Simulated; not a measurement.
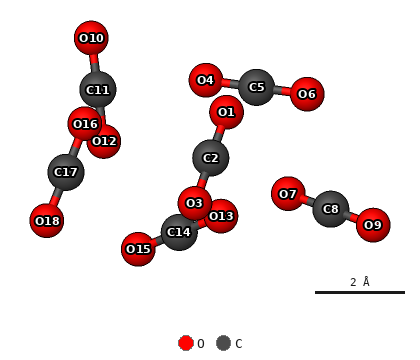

*The starting structure (ball-and-stick view, seen at a tilt; atoms are numbered from 1 in the order of the input).*

Bond lengths as drawn: C–O 1.17 to 1.18 Å.

# Geometry relaxation of C6O12 (part 1 of 3)

- system: C6O12, SMILES O=C=O.O=C=O.O=C=O.O=C=O.O=C=O.O=C=O
- method: RKS PBE0-D4/def2-TZVP

Figures and captions count atoms from 1; the log counts them from 0 in places.

**The input**
```yaml
crystal:
  periodic: [false, false, false]
  atoms:
    - { symbol: O, position_ang: [-0.906425, 1.23289439, 1.36217892] }
    - { symbol: C, position_ang: [-1.72952866, 0.96194538, 0.5694625] }
    - { symbol: O, position_ang: [-2.55734165, 0.70051647, -0.22018132] }
    - { symbol: O, position_ang: [2.11364851, 0.10634751, 1.06941286] }
    - { symbol: C, position_ang: [1.560239, -0.38393279, 1.98181892] }
    - { symbol: O, position_ang: [1.02077646, -0.87867914, 2.89857466] }
    - { symbol: O, position_ang: [1.6382544, -3.42855811, 1.20887021] }
    - { symbol: C, position_ang: [0.74358252, -3.75812359, 1.89863544] }
    - { symbol: O, position_ang: [-0.1457125, -4.09940295, 2.58146945] }
    - { symbol: O, position_ang: [1.95751913, 2.86215674, -0.52087132] }
    - { symbol: C, position_ang: [1.28493919, 2.02366134, -0.98381316] }
    - { symbol: O, position_ang: [0.60811617, 1.18998888, -1.46617156] }
    - { symbol: O, position_ang: [-0.35653788, -1.5633725, -0.12836672] }
    - { symbol: C, position_ang: [0.16426003, -1.73487374, -1.17012677] }
    - { symbol: O, position_ang: [0.67426163, -1.92181993, -2.20661555] }
    - { symbol: O, position_ang: [-1.49184954, 3.40170219, -1.37256531] }
    - { symbol: C, position_ang: [-2.02467067, 2.89408636, -2.29069341] }
    - { symbol: O, position_ang: [-2.55475114, 2.39856348, -3.21080784] }
basis:
  gaussian: { orbitals: def2-TZVP }
hamiltonian:
  xc: pbe0
  dispersion: d4
relax:
  f_tol: 0.004
  max_steps: 150
```

Hardware: 8 threads of Intel Xeon (Granite Rapids), 64 GiB of memory available, shared host.

Launch command:
```bash
dft run input.yaml --threads 8 --pin off --max-ram 22528MiB --backend cpu --events-out ev --progress --plain --runs-dir out
```

**Log**
```
The last accepted step is kept in [file] (removed where the run ends without a failure and the disk answers)
Engine: dft, x86_64-unknown-linux-gnu
Functional definition: PBE0
  parameter a = 0.25
  parameter kappa = 0.804
  parameter beta = 0.06672455060314922
  exchange = (1 - a)*pbe_x(kappa = kappa, mu = beta*pi^2/3) + a*exact_x
  correlation = pbe_c(beta = beta)
2892 factors; their error is unknown
mean field evaluation 1: about -30751.5876 eV, gradient 1.1e2 eV
mean field evaluation 2: about -30723.8996 eV, gradient 1.7e2 eV
mean field evaluation 4: about -30770.3054 eV, gradient 1.1e1 eV
mean field evaluation 8: about -30770.4960 eV, gradient 2.6e-1 eV
mean field evaluation 16: about -30770.6169 eV, gradient 5.7e-3 eV
mean field -30770.61693000 eV, -1130.7993151043 hartree, gradient 6.4e-5 eV, S^2 0.000000; 0 other end points of the search recorded, 0 dependent functions left out
the calculation of the forces begins
reference -30770.61696825 eV, -1130.7993165101 hartree; 66, 66 occupied and 492, 492 virtual orbitals, 2892 factors
relax step   1: F+E_penalty+E_count = -30771.06612855 eV  Δ(F+E_penalty+E_count) = +0.000e0 eV  max|allowed force component| = 1.674e0 eV/Å  Δτ_max = 0.0000 Å  (34 SCF iters, accepted)
these checks for a lower state are left out or cut short: starts, cluster_reference, orbital_swaps, neighbouring_geometries, increment
2892 factors; their error is unknown
mean field -30770.85512746 eV, -1130.8080686994 hartree, gradient 1.7e-5 eV, S^2 0.000000; 0 other end points of the search recorded, 0 dependent functions left out
the calculation of the forces begins
reference -30770.85516664 eV, -1130.8080701394 hartree; 66, 66 occupied and 492, 492 virtual orbitals, 2892 factors
relax step   2: F+E_penalty+E_count = -30771.26840658 eV  Δ(F+E_penalty+E_count) = -2.023e-1 eV  max|allowed force component| = 1.814e-1 eV/Å  Δτ_max = 0.1724 Å  (35 SCF iters, accepted)
[... from here on the SCF iterations and repeated set-up lines of each step are left out, up to the last step ...]
relax step   3: F+E_penalty+E_count = -30771.27670084 eV  Δ(F+E_penalty+E_count) = -8.294e-3 eV  max|allowed force component| = 8.052e-2 eV/Å  Δτ_max = 0.1158 Å  (35 SCF iters, accepted)
relax step   4: F+E_penalty+E_count = -30771.27951372 eV  Δ(F+E_penalty+E_count) = -2.813e-3 eV  max|allowed force component| = 2.480e-2 eV/Å  Δτ_max = 0.0477 Å  (35 SCF iters, accepted)
relax step   5: F+E_penalty+E_count = -30771.27977173 eV  Δ(F+E_penalty+E_count) = -2.580e-4 eV  max|allowed force component| = 1.157e-1 eV/Å  Δτ_max = 0.0431 Å  (35 SCF iters, accepted)
relax step   6: F+E_penalty+E_count = -30771.28031228 eV  Δ(F+E_penalty+E_count) = -5.406e-4 eV  max|allowed force component| = 7.190e-2 eV/Å  Δτ_max = 0.0350 Å  (34 SCF iters, accepted)
relax step   7: F+E_penalty+E_count = -30771.28059197 eV  Δ(F+E_penalty+E_count) = -2.797e-4 eV  max|allowed force component| = 1.324e-1 eV/Å  Δτ_max = 0.0613 Å  (35 SCF iters, accepted)
relax step   8: F+E_penalty+E_count = -30771.28092023 eV  Δ(F+E_penalty+E_count) = -3.283e-4 eV  max|allowed force component| = 9.414e-2 eV/Å  Δτ_max = 0.0281 Å  (35 SCF iters, accepted)
relax step   9: F+E_penalty+E_count = -30771.28127012 eV  Δ(F+E_penalty+E_count) = -3.499e-4 eV  max|allowed force component| = 7.130e-2 eV/Å  Δτ_max = 0.0709 Å  (34 SCF iters, accepted)
relax step  10: F+E_penalty+E_count = -30771.28112649 eV  Δ(F+E_penalty+E_count) = +1.436e-4 eV  max|allowed force component| = 1.977e-1 eV/Å  Δτ_max = 0.0866 Å  (34 SCF iters, rejected (line search))
relax step  11: F+E_penalty+E_count = -30771.28160605 eV  Δ(F+E_penalty+E_count) = -3.359e-4 eV  max|allowed force component| = 5.200e-2 eV/Å  Δτ_max = 0.0427 Å  (35 SCF iters, accepted)
relax step  12: F+E_penalty+E_count = -30771.28162588 eV  Δ(F+E_penalty+E_count) = -1.983e-5 eV  max|allowed force component| = 8.715e-2 eV/Å  Δτ_max = 0.0432 Å  (35 SCF iters, accepted)
relax step  13: F+E_penalty+E_count = -30771.28182792 eV  Δ(F+E_penalty+E_count) = -2.020e-4 eV  max|allowed force component| = 4.754e-2 eV/Å  Δτ_max = 0.0107 Å  (36 SCF iters, accepted)
relax step  14: F+E_penalty+E_count = -30771.28169725 eV  Δ(F+E_penalty+E_count) = +1.307e-4 eV  max|allowed force component| = 1.144e-1 eV/Å  Δτ_max = 0.0117 Å  (34 SCF iters, rejected (line search))
relax step  15: F+E_penalty+E_count = -30771.28189436 eV  Δ(F+E_penalty+E_count) = -6.644e-5 eV  max|allowed force component| = 1.680e-3 eV/Å  Δτ_max = 0.0057 Å  (35 SCF iters, accepted)
relax step  16: F+E_penalty+E_count = -30771.28195002 eV  Δ(F+E_penalty+E_count) = -5.566e-5 eV  max|allowed force component| = 3.291e-3 eV/Å  Δτ_max = 0.0207 Å  (34 SCF iters, accepted)
relax step  17: F+E_penalty+E_count = -30771.28191776 eV  Δ(F+E_penalty+E_count) = +3.226e-5 eV  max|allowed force component| = 6.959e-2 eV/Å  Δτ_max = 0.0599 Å  (34 SCF iters, rejected (line search))
relax step  18: F+E_penalty+E_count = -30771.28200439 eV  Δ(F+E_penalty+E_count) = -5.437e-5 eV  max|allowed force component| = 1.692e-2 eV/Å  Δτ_max = 0.0293 Å  (35 SCF iters, accepted)
relax step  19: F+E_penalty+E_count = -30771.28201785 eV  Δ(F+E_penalty+E_count) = -1.346e-5 eV  max|allowed force component| = 1.721e-2 eV/Å  Δτ_max = 0.0199 Å  (35 SCF iters, accepted)
relax step  20: F+E_penalty+E_count = -30771.28203271 eV  Δ(F+E_penalty+E_count) = -1.486e-5 eV  max|allowed force component| = 1.181e-2 eV/Å  Δτ_max = 0.0052 Å  (36 SCF iters, accepted)
relax step  21: F+E_penalty+E_count = -30771.28205286 eV  Δ(F+E_penalty+E_count) = -2.015e-5 eV  max|allowed force component| = 5.696e-3 eV/Å  Δτ_max = 0.0099 Å  (36 SCF iters, accepted)
relax step  22: F+E_penalty+E_count = -30771.28206851 eV  Δ(F+E_penalty+E_count) = -1.564e-5 eV  max|allowed force component| = 1.542e-2 eV/Å  Δτ_max = 0.0182 Å  (35 SCF iters, accepted)
relax step  23: F+E_penalty+E_count = -30771.28209397 eV  Δ(F+E_penalty+E_count) = -2.547e-5 eV  max|allowed force component| = 1.515e-2 eV/Å  Δτ_max = 0.0406 Å  (35 SCF iters, accepted)
relax step  24: F+E_penalty+E_count = -30771.28211254 eV  Δ(F+E_penalty+E_count) = -1.857e-5 eV  max|allowed force component| = 8.764e-3 eV/Å  Δτ_max = 0.0103 Å  (36 SCF iters, accepted)
relax step  25: F+E_penalty+E_count = -30771.28214025 eV  Δ(F+E_penalty+E_count) = -2.771e-5 eV  max|allowed force component| = 1.150e-2 eV/Å  Δτ_max = 0.0233 Å  (34 SCF iters, accepted)
relax step  26: F+E_penalty+E_count = -30771.28214687 eV  Δ(F+E_penalty+E_count) = -6.617e-6 eV  max|allowed force component| = 5.600e-2 eV/Å  Δτ_max = 0.0622 Å  (35 SCF iters, accepted)
relax step  27: F+E_penalty+E_count = -30771.28218119 eV  Δ(F+E_penalty+E_count) = -3.432e-5 eV  max|allowed force component| = 2.736e-2 eV/Å  Δτ_max = 0.0123 Å  (35 SCF iters, accepted)
relax step  28: F+E_penalty+E_count = -30771.28220325 eV  Δ(F+E_penalty+E_count) = -2.205e-5 eV  max|allowed force component| = 1.012e-2 eV/Å  Δτ_max = 0.0079 Å  (36 SCF iters, accepted)
relax step  29: F+E_penalty+E_count = -30771.28224656 eV  Δ(F+E_penalty+E_count) = -4.331e-5 eV  max|allowed force component| = 6.318e-3 eV/Å  Δτ_max = 0.0398 Å  (33 SCF iters, accepted)
relax step  30: F+E_penalty+E_count = -30771.28169184 eV  Δ(F+E_penalty+E_count) = +5.547e-4 eV  max|allowed force component| = 2.126e-1 eV/Å  Δτ_max = 0.1372 Å  (34 SCF iters, rejected (line search))
relax step  31: F+E_penalty+E_count = -30771.28229258 eV  Δ(F+E_penalty+E_count) = -4.602e-5 eV  max|allowed force component| = 3.420e-2 eV/Å  Δτ_max = 0.0629 Å  (35 SCF iters, accepted)
relax step  32: F+E_penalty+E_count = -30771.28231123 eV  Δ(F+E_penalty+E_count) = -1.865e-5 eV  max|allowed force component| = 2.579e-2 eV/Å  Δτ_max = 0.0143 Å  (36 SCF iters, accepted)
relax step  33: F+E_penalty+E_count = -30771.28233929 eV  Δ(F+E_penalty+E_count) = -2.806e-5 eV  max|allowed force component| = 1.081e-2 eV/Å  Δτ_max = 0.0329 Å  (34 SCF iters, accepted)
relax step  34: F+E_penalty+E_count = -30771.28236404 eV  Δ(F+E_penalty+E_count) = -2.475e-5 eV  max|allowed force component| = 2.471e-2 eV/Å  Δτ_max = 0.0467 Å  (34 SCF iters, accepted)
relax step  35: F+E_penalty+E_count = -30771.28237924 eV  Δ(F+E_penalty+E_count) = -1.520e-5 eV  max|allowed force component| = 5.405e-2 eV/Å  Δτ_max = 0.0430 Å  (35 SCF iters, accepted)
relax step  36: F+E_penalty+E_count = -30771.28241659 eV  Δ(F+E_penalty+E_count) = -3.735e-5 eV  max|allowed force component| = 3.992e-2 eV/Å  Δτ_max = 0.0049 Å  (36 SCF iters, accepted)
relax step  37: F+E_penalty+E_count = -30771.28245135 eV  Δ(F+E_penalty+E_count) = -3.476e-5 eV  max|allowed force component| = 2.503e-2 eV/Å  Δτ_max = 0.0047 Å  (36 SCF iters, accepted)
relax step  38: F+E_penalty+E_count = -30771.28251456 eV  Δ(F+E_penalty+E_count) = -6.321e-5 eV  max|allowed force component| = 1.212e-2 eV/Å  Δτ_max = 0.0409 Å  (34 SCF iters, accepted)
relax step  39: F+E_penalty+E_count = -30771.28246407 eV  Δ(F+E_penalty+E_count) = +5.048e-5 eV  max|allowed force component| = 1.067e-1 eV/Å  Δτ_max = 0.0790 Å  (35 SCF iters, rejected (line search))
relax step  40: F+E_penalty+E_count = -30771.28257627 eV  Δ(F+E_penalty+E_count) = -6.172e-5 eV  max|allowed force component| = 2.923e-2 eV/Å  Δτ_max = 0.0385 Å  (35 SCF iters, accepted)
relax step  41: F+E_penalty+E_count = -30771.28257687 eV  Δ(F+E_penalty+E_count) = -6.001e-7 eV  max|allowed force component| = 9.254e-2 eV/Å  Δτ_max = 0.0685 Å  (35 SCF iters, accepted)
relax step  42: F+E_penalty+E_count = -30771.28266886 eV  Δ(F+E_penalty+E_count) = -9.199e-5 eV  max|allowed force component| = 4.603e-2 eV/Å  Δτ_max = 0.0089 Å  (35 SCF iters, accepted)
relax step  43: F+E_penalty+E_count = -30771.28272357 eV  Δ(F+E_penalty+E_count) = -5.472e-5 eV  max|allowed force component| = 6.483e-3 eV/Å  Δτ_max = 0.0089 Å  (36 SCF iters, accepted)
relax step  44: F+E_penalty+E_count = -30771.28281248 eV  Δ(F+E_penalty+E_count) = -8.891e-5 eV  max|allowed force component| = 7.076e-3 eV/Å  Δτ_max = 0.0293 Å  (35 SCF iters, accepted)
relax step  45: F+E_penalty+E_count = -30771.28164916 eV  Δ(F+E_penalty+E_count) = +1.163e-3 eV  max|allowed force component| = 3.242e-1 eV/Å  Δτ_max = 0.1952 Å  (35 SCF iters, rejected (line search))
relax step  46: F+E_penalty+E_count = -30771.28298492 eV  Δ(F+E_penalty+E_count) = -1.724e-4 eV  max|allowed force component| = 8.171e-2 eV/Å  Δτ_max = 0.0961 Å  (34 SCF iters, accepted)
relax step  47: F+E_penalty+E_count = -30771.28310004 eV  Δ(F+E_penalty+E_count) = -1.151e-4 eV  max|allowed force component| = 6.053e-2 eV/Å  Δτ_max = 0.0218 Å  (36 SCF iters, accepted)
relax step  48: F+E_penalty+E_count = -30771.28342607 eV  Δ(F+E_penalty+E_count) = -3.260e-4 eV  max|allowed force component| = 5.568e-2 eV/Å  Δτ_max = 0.0914 Å  (34 SCF iters, accepted)
relax step  49: F+E_penalty+E_count = -30771.28230272 eV  Δ(F+E_penalty+E_count) = +1.123e-3 eV  max|allowed force component| = 3.609e-1 eV/Å  Δτ_max = 0.1825 Å  (35 SCF iters, rejected (line search))
relax step  50: F+E_penalty+E_count = -30771.28383171 eV  Δ(F+E_penalty+E_count) = -4.056e-4 eV  max|allowed force component| = 7.527e-2 eV/Å  Δτ_max = 0.0890 Å  (33 SCF iters, accepted)
relax step  51: F+E_penalty+E_count = -30771.28401064 eV  Δ(F+E_penalty+E_count) = -1.789e-4 eV  max|allowed force component| = 1.691e-1 eV/Å  Δτ_max = 0.0953 Å  (33 SCF iters, accepted)
relax step  52: F+E_penalty+E_count = -30771.28453666 eV  Δ(F+E_penalty+E_count) = -5.260e-4 eV  max|allowed force component| = 1.773e-1 eV/Å  Δτ_max = 0.0590 Å  (35 SCF iters, accepted)
relax step  53: F+E_penalty+E_count = -30771.28533180 eV  Δ(F+E_penalty+E_count) = -7.951e-4 eV  max|allowed force component| = 9.702e-2 eV/Å  Δτ_max = 0.0553 Å  (35 SCF iters, accepted)
relax step  54: F+E_penalty+E_count = -30771.28664090 eV  Δ(F+E_penalty+E_count) = -1.309e-3 eV  max|allowed force component| = 2.708e-1 eV/Å  Δτ_max = 0.1964 Å  (34 SCF iters, accepted)
relax step  55: F+E_penalty+E_count = -30771.28779643 eV  Δ(F+E_penalty+E_count) = -1.156e-3 eV  max|allowed force component| = 2.567e-1 eV/Å  Δτ_max = 0.0473 Å  (34 SCF iters, accepted)
relax step  56: F+E_penalty+E_count = -30771.28966812 eV  Δ(F+E_penalty+E_count) = -1.872e-3 eV  max|allowed force component| = 1.800e-1 eV/Å  Δτ_max = 0.0774 Å  (34 SCF iters, accepted)
relax step  57: F+E_penalty+E_count = -30771.29431592 eV  Δ(F+E_penalty+E_count) = -4.648e-3 eV  max|allowed force component| = 2.546e-1 eV/Å  Δτ_max = 0.1983 Å  (34 SCF iters, accepted)
relax step  58: F+E_penalty+E_count = -30771.29844872 eV  Δ(F+E_penalty+E_count) = -4.133e-3 eV  max|allowed force component| = 5.277e-1 eV/Å  Δτ_max = 0.1929 Å  (35 SCF iters, accepted)
relax step  59: F+E_penalty+E_count = -30771.30243646 eV  Δ(F+E_penalty+E_count) = -3.988e-3 eV  max|allowed force component| = 5.220e-1 eV/Å  Δτ_max = 0.1104 Å  (35 SCF iters, accepted)
relax step  60: F+E_penalty+E_count = -30771.30983179 eV  Δ(F+E_penalty+E_count) = -7.395e-3 eV  max|allowed force component| = 5.376e-1 eV/Å  Δτ_max = 0.1699 Å  (33 SCF iters, accepted)
relax step  61: F+E_penalty+E_count = -30771.31604698 eV  Δ(F+E_penalty+E_count) = -6.215e-3 eV  max|allowed force component| = 5.188e-1 eV/Å  Δτ_max = 0.1952 Å  (35 SCF iters, accepted)
relax step  62: F+E_penalty+E_count = -30771.32040285 eV  Δ(F+E_penalty+E_count) = -4.356e-3 eV  max|allowed force component| = 2.281e-1 eV/Å  Δτ_max = 0.0520 Å  (35 SCF iters, accepted)
relax step  63: F+E_penalty+E_count = -30771.32351414 eV  Δ(F+E_penalty+E_count) = -3.111e-3 eV  max|allowed force component| = 1.310e-2 eV/Å  Δτ_max = 0.0640 Å  (34 SCF iters, accepted)
relax step  64: F+E_penalty+E_count = -30771.32543591 eV  Δ(F+E_penalty+E_count) = -1.922e-3 eV  max|allowed force component| = 1.775e-1 eV/Å  Δτ_max = 0.1673 Å  (35 SCF iters, accepted)
relax step  65: F+E_penalty+E_count = -30771.32675142 eV  Δ(F+E_penalty+E_count) = -1.316e-3 eV  max|allowed force component| = 1.257e-1 eV/Å  Δτ_max = 0.0375 Å  (35 SCF iters, accepted)
relax step  66: F+E_penalty+E_count = -30771.32784036 eV  Δ(F+E_penalty+E_count) = -1.089e-3 eV  max|allowed force component| = 8.576e-2 eV/Å  Δτ_max = 0.0514 Å  (34 SCF iters, accepted)
relax step  67: F+E_penalty+E_count = -30771.32859434 eV  Δ(F+E_penalty+E_count) = -7.540e-4 eV  max|allowed force component| = 1.625e-1 eV/Å  Δτ_max = 0.0851 Å  (34 SCF iters, accepted)
relax step  68: F+E_penalty+E_count = -30771.32919327 eV  Δ(F+E_penalty+E_count) = -5.989e-4 eV  max|allowed force component| = 1.185e-1 eV/Å  Δτ_max = 0.0322 Å  (34 SCF iters, accepted)
relax step  69: F+E_penalty+E_count = -30771.32967222 eV  Δ(F+E_penalty+E_count) = -4.790e-4 eV  max|allowed force component| = 1.143e-1 eV/Å  Δτ_max = 0.0503 Å  (34 SCF iters, accepted)
relax step  70: F+E_penalty+E_count = -30771.33021408 eV  Δ(F+E_penalty+E_count) = -5.419e-4 eV  max|allowed force component| = 1.055e-1 eV/Å  Δτ_max = 0.0370 Å  (34 SCF iters, accepted)
relax step  71: F+E_penalty+E_count = -30771.33071084 eV  Δ(F+E_penalty+E_count) = -4.968e-4 eV  max|allowed force component| = 6.922e-2 eV/Å  Δτ_max = 0.0464 Å  (34 SCF iters, accepted)
relax step  72: F+E_penalty+E_count = -30771.33109386 eV  Δ(F+E_penalty+E_count) = -3.830e-4 eV  max|allowed force component| = 1.227e-1 eV/Å  Δτ_max = 0.0709 Å  (34 SCF iters, accepted)
relax step  73: F+E_penalty+E_count = -30771.33139394 eV  Δ(F+E_penalty+E_count) = -3.001e-4 eV  max|allowed force component| = 1.022e-1 eV/Å  Δτ_max = 0.0272 Å  (35 SCF iters, accepted)
relax step  74: F+E_penalty+E_count = -30771.33174668 eV  Δ(F+E_penalty+E_count) = -3.527e-4 eV  max|allowed force component| = 6.804e-2 eV/Å  Δτ_max = 0.0513 Å  (34 SCF iters, accepted)
relax step  75: F+E_penalty+E_count = -30771.33205908 eV  Δ(F+E_penalty+E_count) = -3.124e-4 eV  max|allowed force component| = 1.261e-1 eV/Å  Δτ_max = 0.0686 Å  (34 SCF iters, accepted)
relax step  76: F+E_penalty+E_count = -30771.33236025 eV  Δ(F+E_penalty+E_count) = -3.012e-4 eV  max|allowed force component| = 1.372e-1 eV/Å  Δτ_max = 0.0444 Å  (34 SCF iters, accepted)
relax step  77: F+E_penalty+E_count = -30771.33274205 eV  Δ(F+E_penalty+E_count) = -3.818e-4 eV  max|allowed force component| = 1.921e-1 eV/Å  Δτ_max = 0.0764 Å  (35 SCF iters, accepted)
relax step  78: F+E_penalty+E_count = -30771.33322838 eV  Δ(F+E_penalty+E_count) = -4.863e-4 eV  max|allowed force component| = 1.613e-1 eV/Å  Δτ_max = 0.0379 Å  (34 SCF iters, accepted)
relax step  79: F+E_penalty+E_count = -30771.33405709 eV  Δ(F+E_penalty+E_count) = -8.287e-4 eV  max|allowed force component| = 1.928e-1 eV/Å  Δτ_max = 0.0941 Å  (34 SCF iters, accepted)
relax step  80: F+E_penalty+E_count = -30771.33403591 eV  Δ(F+E_penalty+E_count) = +2.118e-5 eV  max|allowed force component| = 3.513e-1 eV/Å  Δτ_max = 0.0854 Å  (34 SCF iters, rejected (line search))
relax step  81: F+E_penalty+E_count = -30771.33482309 eV  Δ(F+E_penalty+E_count) = -7.660e-4 eV  max|allowed force component| = 1.183e-1 eV/Å  Δτ_max = 0.0418 Å  (34 SCF iters, accepted)
relax step  82: F+E_penalty+E_count = -30771.33579174 eV  Δ(F+E_penalty+E_count) = -9.686e-4 eV  max|allowed force component| = 1.764e-1 eV/Å  Δτ_max = 0.0977 Å  (34 SCF iters, accepted)
relax step  83: F+E_penalty+E_count = -30771.33593559 eV  Δ(F+E_penalty+E_count) = -1.438e-4 eV  max|allowed force component| = 3.396e-1 eV/Å  Δτ_max = 0.0879 Å  (34 SCF iters, accepted)
relax step  84: F+E_penalty+E_count = -30771.33714199 eV  Δ(F+E_penalty+E_count) = -1.206e-3 eV  max|allowed force component| = 1.116e-1 eV/Å  Δτ_max = 0.0185 Å  (35 SCF iters, accepted)
relax step  85: F+E_penalty+E_count = -30771.33788703 eV  Δ(F+E_penalty+E_count) = -7.450e-4 eV  max|allowed force component| = 2.744e-3 eV/Å  Δτ_max = 0.0334 Å  (35 SCF iters, accepted)
relax step  86: F+E_penalty+E_count = -30771.33856896 eV  Δ(F+E_penalty+E_count) = -6.819e-4 eV  max|allowed force component| = 2.279e-1 eV/Å  Δτ_max = 0.1375 Å  (34 SCF iters, accepted)
relax step  87: F+E_penalty+E_count = -30771.33952104 eV  Δ(F+E_penalty+E_count) = -9.521e-4 eV  max|allowed force component| = 1.357e-1 eV/Å  Δτ_max = 0.0234 Å  (35 SCF iters, accepted)
these checks for a lower state are left out or cut short: starts, cluster_reference, orbital_swaps, neighbouring_geometries, increment
2892 factors; their error is unknown
mean field -30770.88037975 eV, -1130.8089967039 hartree, gradient 7.6e-6 eV, S^2 0.000000; 0 other end points of the search recorded, 0 dependent functions left out
the calculation of the forces begins
reference -30770.88041673 eV, -1130.8089980628 hartree; 66, 66 occupied and 492, 492 virtual orbitals, 2892 factors
relax step  88: F+E_penalty+E_count = -30771.34019593 eV  Δ(F+E_penalty+E_count) = -6.749e-4 eV  max|allowed force component| = 2.743e-3 eV/Å  Δτ_max = 0.0292 Å  (34 SCF iters, accepted)
2892 factors; their error is unknown
mean field evaluation 640: about -30770.1213 eV, gradient 1.9e1 eV
```

Time and hardware: the PBE0-D4/def2-TZVP relaxation behind this (18 atoms in its input) took 16 min on 8 threads of Intel Xeon 6975P-C (Granite Rapids). The machine was shared, so the time is rough. The program was a development build.
